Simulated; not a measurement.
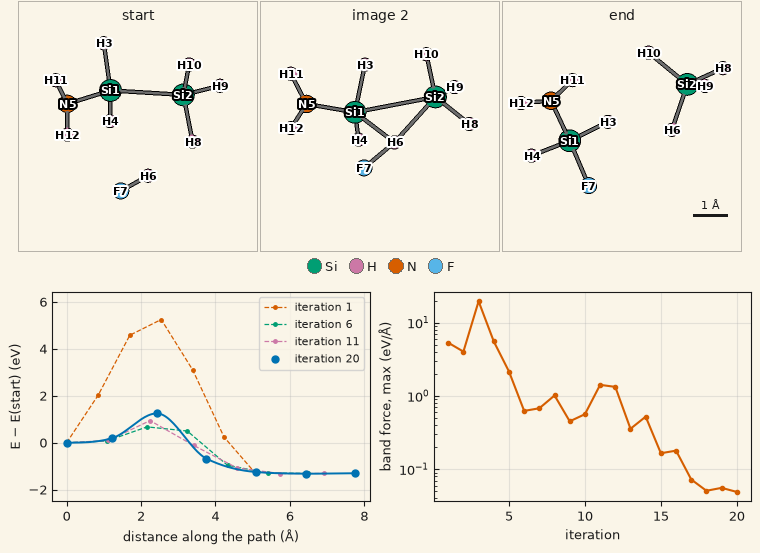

NEB run on Si₂NH₈F. Images are numbered from 0 (start) to 6 (end). The plot follows the band through its iterations. The picture is a ball-and-stick view, seen at a tilt.

Theory: RKS PBE0-D4/def2-SVP. Set-up: 5 movable images; climbing image.

Q: Did the band converge, and can the barrier be trusted?

A: The run is converged, with reservations. The band converged in 20 iterations. The largest component of the band force went from 5.3 to 0.049 eV/Å. The climbing image converged on the top of the path. The largest force component is 0.29 eV/Å at the start and 0.91 eV/Å at the end; unless such forces sit on atoms held in place, that end is no minimum, and the barrier measured from it can be far off. The first iteration put the highest image at 5.25 eV. Forward barrier 1.25 eV, backward barrier 2.56 eV, with image 2 at the top; the reaction energy is −1.31 eV. Image 5 lies below both ends, at −1.32 eV, so an end isn't at the bottom of its valley.

The run took 7.6 min on 4 threads of Intel Xeon @ 2.50GHz (shared host).
